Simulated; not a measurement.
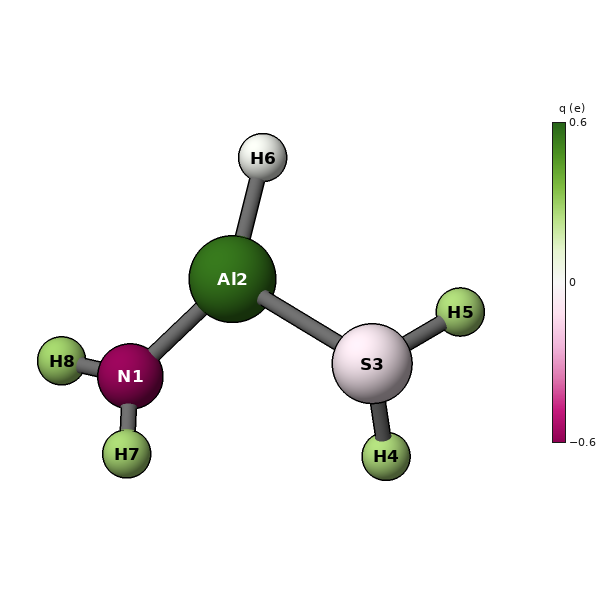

Atoms are coloured by their Mulliken charges. The species has charge +1 and is a spin singlet. Computed geometry: PBE0-D4/def2-TZVP optimisation. No frequency run is at hand to confirm it as a minimum. Method: RKS PBE0-D4/def2-TZVP.

List the Mulliken charges.

| atom | value (e) |
| --- | --- |
| N1 | −0.57 |
| Al2 | 0.55 |
| S3 | −0.07 |
| H4 | 0.26 |
| H5 | 0.26 |
| H6 | 0.02 |
| H7 | 0.27 |
| H8 | 0.28 |

Mulliken values depend strongly on the basis set and can even reverse the polarity of a bond.

Time and hardware: the PBE0-D4/def2-TZVP run behind this (8 atoms in its input) took 29 s of wall time on 2 threads of Arm Neoverse V1. The host was shared, and the program was a development build.
